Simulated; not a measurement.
# Dielectric response of LiF (001) films, part 3 of 4

How well do thin rocksalt LiF (001) films screen a perpendicular field?

Plane-wave DFT, r2SCAN, built-in PAW.

So far. Step 8 (Relaxing in the field, 6 atoms, field -0.05 V/Å): The dipole is -0.0131 e·Å, and the gap on the mesh 7.606 eV. Step 9 (Response with the atoms relaxed, 6 atoms, units 3): The induced dipole is that of a conductor 5.84 Å thick.

### Step 10. Relaxing the film, 10 atoms, units 5

This step: plane-wave DFT, r2SCAN, built-in PAW.

System of this step: LiF (001), 5 units. The cell holds 10 atoms: 5 Li and 5 F. Its edges and angles: a = 2.850 Å, b = 2.850 Å, c = 26.060 Å, α = 90.0°, β = 90.0°, γ = 90.0°. It derives from LiF (rocksalt LiF). Vacuum lies along c.

The next thickness, treated alike, so that differences show the interior and the faces cancel.

Input file input.yaml:

```yaml
crystal:
  lattice:
    - [2.84964033, 0.0, 0.0]
    - [0.0, 2.84964033, 0.0]
    - [0.0, 0.0, 26.06]
  atoms:
    - { symbol: Li, position: [0.5, 0.5, 0.3453568688] }
    - { symbol: F, position: [0.0, 0.0, 0.3453568688] }
    - { symbol: Li, position: [0.0, 0.0, 0.4226784344] }
    - { symbol: F, position: [0.5, 0.5, 0.4226784344] }
    - { symbol: Li, position: [0.5, 0.5, 0.5] }
    - { symbol: F, position: [0.0, 0.0, 0.5] }
    - { symbol: Li, position: [0.0, 0.0, 0.5773215656] }
    - { symbol: F, position: [0.5, 0.5, 0.5773215656] }
    - { symbol: Li, position: [0.5, 0.5, 0.6546431312] }
    - { symbol: F, position: [0.0, 0.0, 0.6546431312] }
kpoints:
  mp_grid: { grid: [10, 10, 1] }
hamiltonian:
  xc: r2scan
scf:
  occupations: { method: fixed }
  convergence: { dr2_threshold: 1.0e-09 }
efield:
  axis: 3
  dipole_correction: true
  ramp_position: 0.97
  ramp_width: 0.06
relax:
  f_tol: 0.003
  max_steps: 100
output:
  write_potential: true
  write_density: true
  volumetric_format: npy
```

Command:

```console
dft run input.yaml --threads 4 --pin off --max-ram 12288MiB --backend cpu --events-out ev --progress --plain --runs-dir out
```

Numbers of over 12 decimals in the logs are rounded to 6 here.

The program printed:

```text
[...]
Crystal: 10 atoms, lattice volume = 211.619 Å³
Basis set: ecut = 500 eV, 5399 PW (Γ), exchange–correlation on 96×96×768 points (64 copies of the dense FFT grid, shifted against one another)
Bands: 35, of which v1, the nominal top of the filled ones, is band 25 counted from 1 (24 counted from 0)
Symmetry: 8 space group operations
k-points: 21 of 100
[...]
- { symbol: F, position: [0, 0.0, 0.347225] }
    - { symbol: Li, position: [0, 0.0, 0.423631] }
    - { symbol: F, position: [0.5, 0.5, 0.424082] }
    - { symbol: Li, position: [0.5, 0.5, 0.500000] }
    - { symbol: F, position: [0, 0.0, 0.500000] }
    - { symbol: Li, position: [0, 0.0, 0.576369] }
    - { symbol: F, position: [0.5, 0.5, 0.575918] }
    - { symbol: Li, position: [0.5, 0.5, 0.650438] }
    - { symbol: F, position: [0, 0.0, 0.652775] }
[key lines of the parts left out:]
SCF converged after 2 iterations
Free energy (F): -5091.193606 eV
Fermi energy:    -4.792436 eV
Dipole field:    D = 0.000000 V/Å  (p = 0.000000 e·Å, saw-weighted, corrected)
Work function:   Φ+ = 8.0873 eV   Φ− = 8.0873 eV
```

It took 43 s on 4 threads of Arm Neoverse V1, shared host; peak memory 0.96 GiB; 2.8 min of CPU time.

Step by step:

| step | energy less that of the first step (eV) | largest force component (eV/Å) |
| --- | --- | --- |
| 1 | 0.0000 | 0.3519 |
| 2 | -0.0193 | 0.1305 |
| 3 | -0.0267 | 0.0438 |
| 4 | -0.0280 | 0.0040 |
| 5 | -0.0280 | 0.0012 |

The run keeps the 8 symmetry operations that it works with, so distortions that break them were not tested.

The atoms that moved most (Å):

| atom | dx | dy | dz | length |
| --- | --- | --- | --- | --- |
| Li9 | 0.000 | 0.000 | -0.110 | 0.110 |
| Li1 | 0.000 | 0.000 | 0.110 | 0.110 |
| F10 | 0.000 | 0.000 | -0.049 | 0.049 |
| F2 | 0.000 | 0.000 | 0.049 | 0.049 |
| F4 | 0.000 | 0.000 | 0.037 | 0.037 |
| F8 | 0.000 | 0.000 | -0.037 | 0.037 |
| Li3 | 0.000 | 0.000 | 0.025 | 0.025 |
| Li7 | 0.000 | 0.000 | -0.025 | 0.025 |

The relaxation took 5 steps and lowered the energy by 0.028 eV; the largest force on the free atoms ends at 0.0012 eV/Å.

The gap is 7.72 eV, with the valence edge 8.09 eV and the conduction edge 0.37 eV under the upper vacuum level.

### Step 11. The relaxed film, single point, 10 atoms, units 5

The next thickness, treated alike, so that differences show the interior and the faces cancel.

input.yaml, the sections that differ from step 10:

```yaml
crystal:
  lattice:
    - [2.84964033, 0.0, 0.0]
    - [0.0, 2.84964033, 0.0]
    - [0.0, 0.0, 26.06]
  atoms:
    - { symbol: Li, position: [0.5, 0.5, 0.3495623831] }
    - { symbol: F, position: [0.0, 0.0, 0.3472250736] }
    - { symbol: Li, position: [0.0, 0.0, 0.4236311993] }
    - { symbol: F, position: [0.5, 0.5, 0.42408223] }
    - { symbol: Li, position: [0.5, 0.5, 0.5000000001] }
    - { symbol: F, position: [0.0, 0.0, 0.5000000001] }
    - { symbol: Li, position: [0.0, 0.0, 0.5763688007] }
    - { symbol: F, position: [0.5, 0.5, 0.57591777] }
    - { symbol: Li, position: [0.5, 0.5, 0.6504376169] }
    - { symbol: F, position: [0.0, 0.0, 0.6527749262] }
output:
  eigenvalues: true
  write_potential: true
  write_density: true
  volumetric_format: npy
  elf: true
# kpoints, hamiltonian, scf, efield: as in step 10
# relax: removed
```

The program printed:

```text
[...]
Crystal: 10 atoms, lattice volume = 211.619 Å³
Basis set: ecut = 500 eV, 5399 PW (Γ), exchange–correlation on 96×96×768 points (64 copies of the dense FFT grid, shifted against one another)
Bands: 35, of which v1, the nominal top of the filled ones, is band 25 counted from 1 (24 counted from 0)
Symmetry: 8 space group operations
k-points: 21 of 100
[...]
k-point 1: bands = [... 21 lower, -5.0135, -4.9197, -4.9178, -4.8546, 3.1069, 3.1361, 3.7987, 4.4918, ... 6 higher]
  k-point 2: bands = [... 21 lower, -5.0211, -5.0090, -4.8787, -4.8387, 3.6389, 3.6637, 4.3466, 5.0333, ... 6 higher]
  k-point 20: bands = [... 21 lower, -5.8741, -5.8382, -5.2017, -5.1921, 10.5614, 10.5617, 11.1462, 11.1462, ... 6 higher]
[key lines of the parts left out:]
SCF converged after 9 iterations
Free energy (F): -5091.193606 eV
Fermi energy:    -4.792445 eV
Dipole field:    D = 0.000000 V/Å  (p = 0.000000 e·Å, saw-weighted, corrected)
Work function:   Φ+ = 8.0873 eV   Φ− = 8.0873 eV
```

Run time: 13 s. Hardware: 4 threads; peak memory 0.95 GiB.

The gap is 7.72 eV, with the valence edge 8.09 eV and the conduction edge 0.37 eV under the upper vacuum level.

### Step 12. Atoms held, 10 atoms, units 5, field 0.05 V/Å

input.yaml, as its differences from that of step 11:

```diff
@@ -22,3 +22,3 @@
   occupations: { method: fixed }
-  convergence: { dr2_threshold: 1.0e-09 }
+  convergence: { dr2_threshold: 1.0e-10 }
 efield:
@@ -28,4 +28,4 @@
   ramp_width: 0.06
+  amplitude: 0.05
 output:
-  eigenvalues: true
   write_potential: true
@@ -33,2 +33 @@
   volumetric_format: npy
-  elf: true
```

The program printed:

```text
[...]
Crystal: 10 atoms, lattice volume = 211.619 Å³
Basis set: ecut = 500 eV, 5399 PW (Γ), exchange–correlation on 96×96×768 points (64 copies of the dense FFT grid, shifted against one another)
Bands: 35, of which v1, the nominal top of the filled ones, is band 25 counted from 1 (24 counted from 0)
Symmetry: 8 space group operations
k-points: 21 of 100
[...]
k-point 0: bands = [... 21 lower, -4.9770, -4.9770, -4.8091, -4.8091, 2.7287, 3.1434, 3.5102, 4.3861, ... 6 higher]
  k-point 1: bands = [... 21 lower, -5.0007, -4.9658, -4.8892, -4.7983, 2.9091, 3.3232, 3.6940, 4.5690, ... 6 higher]
  k-point 2: bands = [... 21 lower, -5.0539, -4.9610, -4.9404, -4.7701, 3.4414, 3.8513, 4.2399, 5.1116, ... 6 higher]
  k-point 20: bands = [... 21 lower, -5.8548, -5.8385, -5.2964, -5.0973, 10.4099, 10.7122, 11.0803, 11.0803, ... 6 higher]
[key lines of the parts left out:]
SCF converged after 9 iterations
Free energy (F): -5091.193901 eV
Fermi energy:    -4.692821 eV
Dipole field:    D = 0.010077 V/Å  (p = 0.011785 e·Å, saw-weighted, corrected)
```

Elapsed: 12 s, on 4 threads; peak memory 0.95 GiB; 45 s of CPU time.

The dipole is 0.0118 e·Å, and the gap on the mesh 7.422 eV.

### Step 13. Atoms held, 10 atoms, units 5, field -0.05 V/Å

input.yaml, as its differences from that of step 12:

```diff
@@ -28,3 +28,3 @@
   ramp_width: 0.06
-  amplitude: 0.05
+  amplitude: -0.05
 output:
```

The program printed:

```text
[...]
Crystal: 10 atoms, lattice volume = 211.619 Å³
Basis set: ecut = 500 eV, 5399 PW (Γ), exchange–correlation on 96×96×768 points (64 copies of the dense FFT grid, shifted against one another)
Bands: 35, of which v1, the nominal top of the filled ones, is band 25 counted from 1 (24 counted from 0)
Symmetry: 8 space group operations
k-points: 21 of 100
[...]
k-point 0: bands = [... 21 lower, -4.9770, -4.9770, -4.8091, -4.8091, 2.7287, 3.1434, 3.5102, 4.3861, ... 6 higher]
  k-point 1: bands = [... 21 lower, -5.0007, -4.9658, -4.8892, -4.7983, 2.9091, 3.3232, 3.6939, 4.5690, ... 6 higher]
  k-point 2: bands = [... 21 lower, -5.0539, -4.9610, -4.9404, -4.7701, 3.4414, 3.8513, 4.2399, 5.1115, ... 6 higher]
  k-point 20: bands = [... 21 lower, -5.8548, -5.8385, -5.2964, -5.0973, 10.4099, 10.7122, 11.0803, 11.0803, ... 6 higher]
[key lines of the parts left out:]
SCF converged after 9 iterations
Free energy (F): -5091.193901 eV
Fermi energy:    -4.692821 eV
Dipole field:    D = -0.010077 V/Å  (p = -0.011785 e·Å, saw-weighted, corrected)
```

It took 12 s on 4 threads; peak memory 0.95 GiB; 45 s of CPU time.

The dipole is -0.0118 e·Å, and the gap on the mesh 7.422 eV.

### Step 14. Response with the atoms held, 10 atoms, units 5

This step: plane-wave DFT, r2SCAN, built-in PAW; response to a field along the normal, atoms held.

Local field over the applied field, running mean. From the potentials at -0.05 and 0.05 V/Å; running mean over 2.015 Å, taken twice. The local field over applied field by z:

| z (Å) | local field over applied field |
| --- | --- |
| 5 | 0.999 |
| 6 | 0.988 |
| 7 | 0.910 |
| 8 | 0.712 |
| 9 | 0.532 |
| 10 | 0.490 |
| 11 | 0.501 |
| 12 | 0.505 |
| 13 | 0.504 |
| 14 | 0.505 |
| 15 | 0.502 |
| 16 | 0.490 |
| 17 | 0.525 |
| 18 | 0.698 |
| 19 | 0.902 |
| 20 | 0.987 |
| 21 | 0.999 |

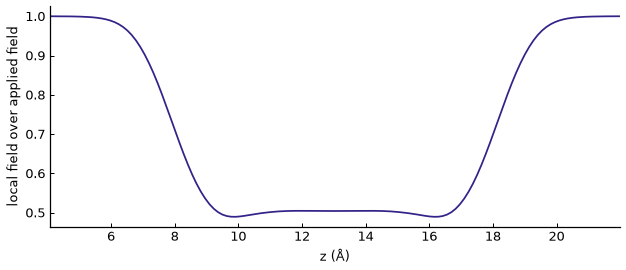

Local field over applied field, plotted against z.

The induced dipole is that of a conductor 5.25 Å thick.

### Step 15. Relaxing in the field, 10 atoms, units 5, field 0.05 V/Å

This step: plane-wave DFT, r2SCAN, built-in PAW.

The same pair of relaxations in the field for this thickness.

input.yaml, as its differences from that of step 13:

```diff
@@ -28,3 +28,6 @@
   ramp_width: 0.06
-  amplitude: -0.05
+  amplitude: 0.05
+relax:
+  f_tol: 0.0006
+  max_steps: 70
 output:
```

The program printed:

```text
[...]
Crystal: 10 atoms, lattice volume = 211.619 Å³
Basis set: ecut = 500 eV, 5399 PW (Γ), exchange–correlation on 96×96×768 points (64 copies of the dense FFT grid, shifted against one another)
Bands: 35, of which v1, the nominal top of the filled ones, is band 25 counted from 1 (24 counted from 0)
Symmetry: 8 space group operations
k-points: 21 of 100
[...]
- { symbol: Li, position: [0.5, 0.5, 0.349636] }
    - { symbol: F, position: [0, 0.0, 0.347139] }
    - { symbol: Li, position: [0, 0.0, 0.423696] }
    - { symbol: F, position: [0.5, 0.5, 0.424029] }
    - { symbol: Li, position: [0.5, 0.5, 0.500067] }
    - { symbol: F, position: [0, 0.0, 0.499941] }
    - { symbol: Li, position: [0, 0.0, 0.576422] }
    - { symbol: F, position: [0.5, 0.5, 0.575868] }
    - { symbol: Li, position: [0.5, 0.5, 0.650512] }
    - { symbol: F, position: [0, 0.0, 0.652688] }
[key lines of the parts left out:]
SCF converged after 2 iterations
Free energy (F): -5091.194126 eV
Fermi energy:    -4.771305 eV
Dipole field:    D = 0.017770 V/Å  (p = 0.020782 e·Å, saw-weighted, corrected)
```

It took 35 s on 4 threads; peak memory 0.96 GiB.

No atom moved by 0.005 Å in the relaxation.

The relaxation took 4 steps and lowered the energy by 2.3e-4 eV; the largest force on the free atoms ends at 4.4e-4 eV/Å.

The dipole is 0.0208 e·Å, and the gap on the mesh 7.598 eV.

### Step 16. Relaxing in the field, 10 atoms, units 5, field -0.05 V/Å

The opposite sign, again from the field-free geometry; the difference of the two cancels what relaxes without a field.

input.yaml, as its differences from that of step 15:

```diff
@@ -28,3 +28,3 @@
   ramp_width: 0.06
-  amplitude: 0.05
+  amplitude: -0.05
 relax:
```

The program printed:

```text
[...]
Crystal: 10 atoms, lattice volume = 211.619 Å³
Basis set: ecut = 500 eV, 5399 PW (Γ), exchange–correlation on 96×96×768 points (64 copies of the dense FFT grid, shifted against one another)
Bands: 35, of which v1, the nominal top of the filled ones, is band 25 counted from 1 (24 counted from 0)
Symmetry: 8 space group operations
k-points: 21 of 100
[...]
- { symbol: Li, position: [0.5, 0.5, 0.349488] }
    - { symbol: F, position: [0, 0.0, 0.347312] }
    - { symbol: Li, position: [0, 0.0, 0.423578] }
    - { symbol: F, position: [0.5, 0.5, 0.424132] }
    - { symbol: Li, position: [0.5, 0.5, 0.499933] }
    - { symbol: F, position: [0, 0.0, 0.500059] }
    - { symbol: Li, position: [0, 0.0, 0.576304] }
    - { symbol: F, position: [0.5, 0.5, 0.575971] }
    - { symbol: Li, position: [0.5, 0.5, 0.650364] }
    - { symbol: F, position: [0, 0.0, 0.652861] }
[key lines of the parts left out:]
SCF converged after 2 iterations
Free energy (F): -5091.194126 eV
Fermi energy:    -4.771305 eV
Dipole field:    D = -0.017770 V/Å  (p = -0.020782 e·Å, saw-weighted, corrected)
```

The job ended after 35 s (4 threads; peak memory 0.96 GiB).

No atom moved by 0.005 Å in the relaxation.

The relaxation took 4 steps and lowered the energy by 2.3e-4 eV; the largest force on the free atoms ends at 4.4e-4 eV/Å.

The dipole is -0.0208 e·Å, and the gap on the mesh 7.598 eV.

### Step 17. Response with the atoms relaxed, 10 atoms, units 5

This step: plane-wave DFT, r2SCAN, built-in PAW; response to a field along the normal, atoms relaxed.

Local field over the applied field, running mean. From the potentials at -0.05 and 0.05 V/Å; running mean over 2.015 Å, taken twice. Local field over applied field against z:

| z (Å) | local field over applied field |
| --- | --- |
| 5 | 0.999 |
| 6 | 0.986 |
| 7 | 0.819 |
| 8 | 0.496 |
| 9 | 0.210 |
| 10 | 0.0738 |
| 11 | 0.102 |
| 12 | 0.141 |
| 13 | 0.135 |
| 14 | 0.140 |
| 15 | 0.105 |
| 16 | 0.0767 |
| 17 | 0.195 |
| 18 | 0.471 |
| 19 | 0.805 |
| 20 | 0.984 |
| 21 | 0.999 |

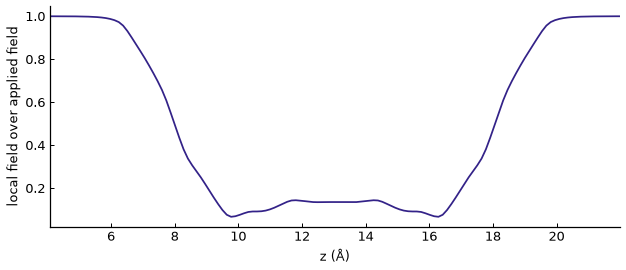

Local field over applied field against z.

The induced dipole is that of a conductor 9.26 Å thick.

### Step 18. Relaxation, 16 atoms, units 8

This step: plane-wave DFT, r2SCAN, built-in PAW.

System of this step: LiF (001), 8 units. The cell holds 16 atoms: 8 Li and 8 F. Cell: a = 2.850 Å, b = 2.850 Å, c = 32.105 Å, α = 90.0°, β = 90.0°, γ = 90.0°. It derives from LiF (rocksalt LiF). Vacuum lies along c.

The next thickness, treated alike, so that differences show the interior and the faces cancel.

Input file input.yaml:

```yaml
crystal:
  lattice:
    - [2.84964033, 0.0, 0.0]
    - [0.0, 2.84964033, 0.0]
    - [0.0, 0.0, 32.105]
  atoms:
    - { symbol: Li, position: [0.5, 0.5, 0.2803301666] }
    - { symbol: F, position: [0.0, 0.0, 0.2803301666] }
    - { symbol: Li, position: [0.0, 0.0, 0.3430929762] }
    - { symbol: F, position: [0.5, 0.5, 0.3430929762] }
    - { symbol: Li, position: [0.5, 0.5, 0.4058557857] }
    - { symbol: F, position: [0.0, 0.0, 0.4058557857] }
    - { symbol: Li, position: [0.0, 0.0, 0.4686185952] }
    - { symbol: F, position: [0.5, 0.5, 0.4686185952] }
    - { symbol: Li, position: [0.5, 0.5, 0.5313814048] }
    - { symbol: F, position: [0.0, 0.0, 0.5313814048] }
    - { symbol: Li, position: [0.0, 0.0, 0.5941442143] }
    - { symbol: F, position: [0.5, 0.5, 0.5941442143] }
    - { symbol: Li, position: [0.5, 0.5, 0.6569070238] }
    - { symbol: F, position: [0.0, 0.0, 0.6569070238] }
    - { symbol: Li, position: [0.0, 0.0, 0.7196698334] }
    - { symbol: F, position: [0.5, 0.5, 0.7196698334] }
kpoints:
  mp_grid: { grid: [10, 10, 1] }
hamiltonian:
  xc: r2scan
scf:
  occupations: { method: fixed }
  convergence: { dr2_threshold: 1.0e-09 }
efield:
  axis: 3
  dipole_correction: true
  ramp_position: 0.97
  ramp_width: 0.06
relax:
  f_tol: 0.003
  max_steps: 100
output:
  write_potential: true
  write_density: true
  volumetric_format: npy
```

The program printed:

```text
[...]
Crystal: 16 atoms, lattice volume = 260.707 Å³
Basis set: ecut = 500 eV, 6669 PW (Γ), exchange–correlation on 96×96×960 points (64 copies of the dense FFT grid, shifted against one another)
Bands: 56, of which v1, the nominal top of the filled ones, is band 40 counted from 1 (39 counted from 0)
Symmetry: 8 space group operations
k-points: 21 of 100
[...]
- { symbol: F, position: [0.5, 0.5, 0.469134] }
    - { symbol: Li, position: [0.5, 0.5, 0.530881] }
    - { symbol: F, position: [0, 0.0, 0.530866] }
    - { symbol: Li, position: [0, 0.0, 0.592564] }
    - { symbol: F, position: [0.5, 0.5, 0.592630] }
    - { symbol: Li, position: [0.5, 0.5, 0.654603] }
    - { symbol: F, position: [0, 0.0, 0.654225] }
    - { symbol: Li, position: [0, 0.0, 0.714722] }
    - { symbol: F, position: [0.5, 0.5, 0.716623] }
[key lines of the parts left out:]
SCF converged after 3 iterations
Free energy (F): -8146.184807 eV
Fermi energy:    -3.804747 eV
Dipole field:    D = -0.000000 V/Å  (p = -0.000000 e·Å, saw-weighted, corrected)
Work function:   Φ+ = 8.0880 eV   Φ− = 8.0880 eV
```

It took 98 s on 4 threads; peak memory 1.3 GiB; 6.3 min of CPU time.

The steps of the relaxation:

| step | energy less that of the first step (eV) | largest force component (eV/Å) |
| --- | --- | --- |
| 1 | 0.0000 | 0.3522 |
| 2 | -0.0209 | 0.1278 |
| 3 | -0.0318 | 0.0471 |
| 4 | -0.0335 | 0.0040 |
| 5 | -0.0336 | 0.0019 |

The run keeps the 8 symmetry operations that it works with, so distortions that break them were not tested.

The atoms that moved most (Å):

| atom | dx | dy | dz | length |
| --- | --- | --- | --- | --- |
| Li15 | 0.000 | 0.000 | -0.159 | 0.159 |
| Li1 | 0.000 | 0.000 | 0.159 | 0.159 |
| F16 | 0.000 | 0.000 | -0.098 | 0.098 |
| F2 | 0.000 | 0.000 | 0.098 | 0.098 |
| F14 | 0.000 | 0.000 | -0.086 | 0.086 |
| F4 | 0.000 | 0.000 | 0.086 | 0.086 |
| Li13 | 0.000 | 0.000 | -0.074 | 0.074 |
| Li3 | 0.000 | 0.000 | 0.074 | 0.074 |

Running mean over 2.015 Å of the planar mean; the ramp of the sawtooth is left out. Electron's electrostatic potential energy less the highest filled level against z:

| z (Å) | electron's electrostatic potential energy less the highest filled level (eV) |
| --- | --- |
| 4 | 8.09 |
| 6 | 8.09 |
| 8 | 5.49 |
| 10 | 1.02 |
| 12 | 1.07 |
| 14 | 1.06 |
| 16 | 1.06 |
| 18 | 1.06 |
| 20 | 1.07 |
| 22 | 0.996 |
| 24 | 4.81 |
| 26 | 8.08 |
| 28 | 8.09 |

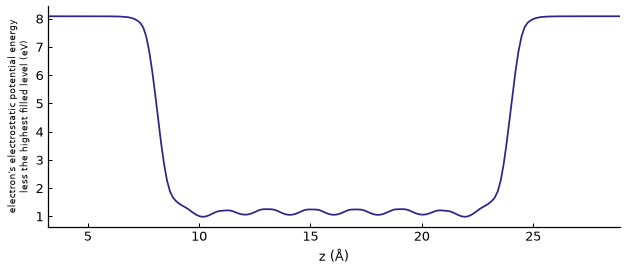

Electron's electrostatic potential energy less the highest filled level against z.

The relaxation took 5 steps and lowered the energy by 0.034 eV; the largest force on the free atoms ends at 0.0019 eV/Å.

The gap is 7.72 eV, with the valence edge 8.09 eV and the conduction edge 0.37 eV under the upper vacuum level.

### Step 19. Comparing the runs

Times are for 4 threads of Arm Neoverse V1, shared host. The series side by side:

| no. | units | gap by band count (eV) | ionisation energy, upper face (eV) | electron affinity, upper face (eV) | time | memory (GiB) |
| --- | --- | --- | --- | --- | --- | --- |
| 1 | 3 | 7.684 | 8.068 | 0.3840 | 24 s | 0.78 |
| 2 | 5 | 7.719 | 8.087 | 0.3688 | 43 s | 0.96 |
| 3 | 8 | 7.720 | 8.088 | 0.3678 | 98 s | 1.3 |

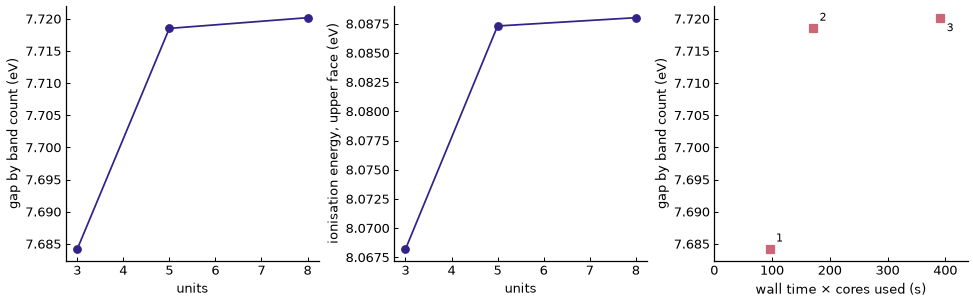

The series as plots; the last panel sets the first result against cost, with the runs numbered as in the table.

The valence density, planar mean (3) oscillates, so the rows of the table below give means over windows of 2 Å about each position, cut where the curve ends. Its maxima inside the range that stand out by 2 % of the span (Å: e/Å³): 9.0: 1.50, 11.0: 1.54, 13.1: 1.50. Its minima: 10.1: 0.111, 12.0: 0.111.

The runs together. The valence density, planar mean by z; means over each step:

| z (Å) | 3 (e/Å³) | 5 (e/Å³) | 8 (e/Å³) |
| --- | --- | --- | --- |
| 4 | 0 | 0 | 0 |
| 6 | 1.9e-4 | 1.7e-4 | 1.5e-4 |
| 8 | 0.283 | 0.259 | 0.224 |
| 10 | 0.630 | 0.629 | 0.629 |
| 12 | 0.629 | 0.629 | 0.630 |
| 14 | 0.305 | 0.628 | 0.628 |
| 16 | 2.1e-4 | 0.630 | 0.626 |
| 18 | 0 | 0.303 | 0.630 |
| 20 | 0 | 2.1e-4 | 0.629 |

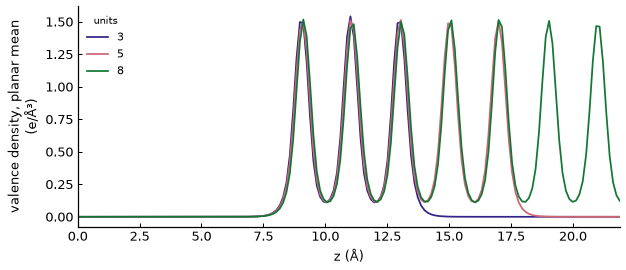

Valence density, planar mean against z.

[end of part 3 of 4]

[Logs are printed without paths, hosts, clocks, repeated set-up lines and the standing remarks that a program may print on its own settings, such as how far it seeks lower states.]

[Hosts, paths, dates, database ids (printed as entryN), source tags and the programs' standing remarks are cut or masked in the printed files.]

[Maps of the electrostatic potential energy from the program leave out the sawtooth potential of an applied field or a dipole correction, so their vacuum need not be flat; planar profiles and work functions include it.]
